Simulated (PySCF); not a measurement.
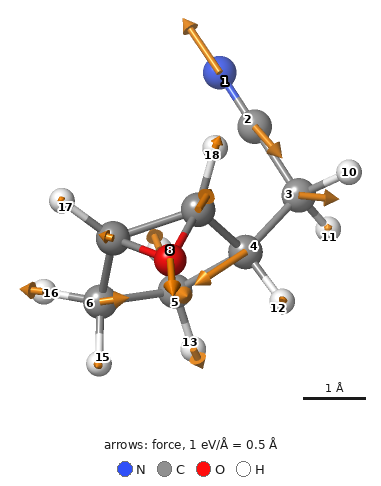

Starting geometry of C$_{7}$H$_{9}$NO with the computed forces as orange arrows. The picture is a ball-and-stick view, seen from a free direction.

The start comes from GFN2-xTB. Its atoms were then displaced at random by about 0.01 Å.

Computed with PBE0-D3(BJ)/def2-SVP geometry optimisation, gas phase in PySCF 2.14.0, density-fitted response routines. 

> What follows when this structure is relaxed?

It isn't relaxed: the largest force vector, on the N atom, is 2.32 eV/Å. The final displacements have little in common with the starting forces (cosine between the two patterns −0.07). An H atom moves most after the best rigid fit: 1.30 Å. Largest moves by element: H 1.30 Å, N 0.80 Å, C 0.53 Å, O 0.43 Å. Near-neighbour distances that change, for instance: C–C 1.484 → 1.535 Å, C–O 1.372 → 1.410 Å, C–H 1.069 → 1.100 Å, C–C 1.539 → 1.515 Å. Among the angles between lasting bonds that change: C–C–H 110.8° → 106.6°, C–C–H 106.6° → 110.6°, C–C–H 108.4° → 112.3°. Among other motions, torsion angles change about C–C by about 55°, C–C by about 55°, C–C by about 35°. The energy falls by 34.0 kJ/mol in 28 geometry steps. The run took 6.3 min on 1 thread of Intel(R) Xeon(R) Platinum 8559C (shared host).
